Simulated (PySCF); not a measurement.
# C₄H₁₂N₂Si: what the fields show

```xyz
19

C    -2.1915    1.1563   -0.7425
C    -1.1216    0.3539   -0.0060
C    -1.7571   -0.7919    0.7891
C    -0.1265   -0.2106   -0.9898
N     1.1147   -0.4159   -0.8476
N     1.7792   -0.1403    0.2874
Si    3.4985   -0.3534    0.3496
H    -2.7407    0.5145   -1.4285
H    -2.8976    1.5875   -0.0354
H    -1.7384    1.9633   -1.3142
H    -0.6074    1.0253    0.6947
H    -2.4545   -0.4032    1.5287
H    -2.2990   -1.4549    0.1178
H    -0.9952   -1.3750    1.3027
H    -0.5177   -0.5063   -1.9542
H     1.2475    0.2595    1.0564
H     3.8207   -1.7591    0.1096
H     4.1572    0.4979   -0.6416
H     3.8198    0.0614    1.7165
```

Geometry: GFN2-xTB.

Level of theory: PySCF 2.14.0, PBE0/pcSseg-1, SCF density, gas phase, non-relativistic.

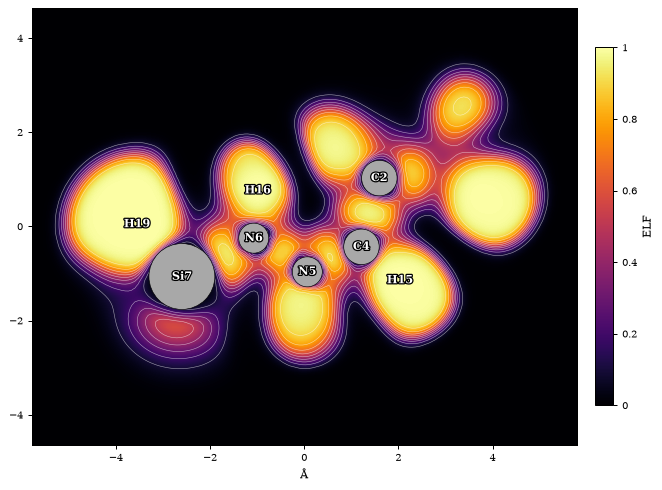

Figure 1. Electron localisation function on the plane of atoms N5, N6 and H16. Grey discs cover the atomic cores.

> What do the fields say about this system?

The plane passes through C, N, Si and H nuclei. C–N (1.27 Å): the ELF peaks at about 0.90 between the atoms: a short, multiple covalent bond. N–N (1.34 Å): the ELF peaks at about 0.90 between the atoms, as expected for a covalent bond. C–C (1.51 Å): the ELF peaks at about 0.95 between the atoms; a shared electron pair. Si–N (1.73 Å): the ELF peaks at about 0.95 between the atoms, as expected for a shared but strongly polarised pair. N–H (1.02 Å): the ELF climbs to about 1 towards the hydrogen, as it does in any bond to H (an ordinary covalent bond to hydrogen). The ELF also peaks beside N5, away from the bonds: lone-pair regions.

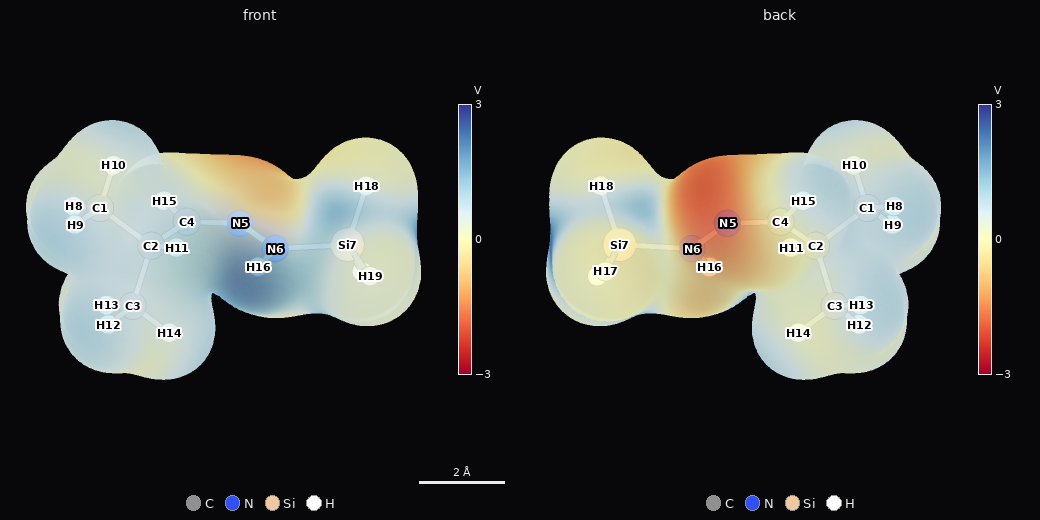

Figure 2. The electrostatic potential painted on the density surface at 0.004 e/bohr³, seen from the front and from behind; the colour scale runs from red (negative) to blue (positive).

> Describe the electrostatic potential map.

The most negative region (about −2.0 V) lies over N5, the most positive (about +2.2 V) over Si7 and H16. N5 is a likely acceptor of a hydrogen bond.

> What dipole moment does the calculation give?

Its dipole moment is 2.12 D.

Run time: the PBE0/pcSseg-1 NMR shielding run behind this (19 atoms in its input) took 29 s of wall time on one thread of Arm Neoverse V2, with a peak memory of 0.83 GiB. The host was shared with other jobs, which can slow a run.
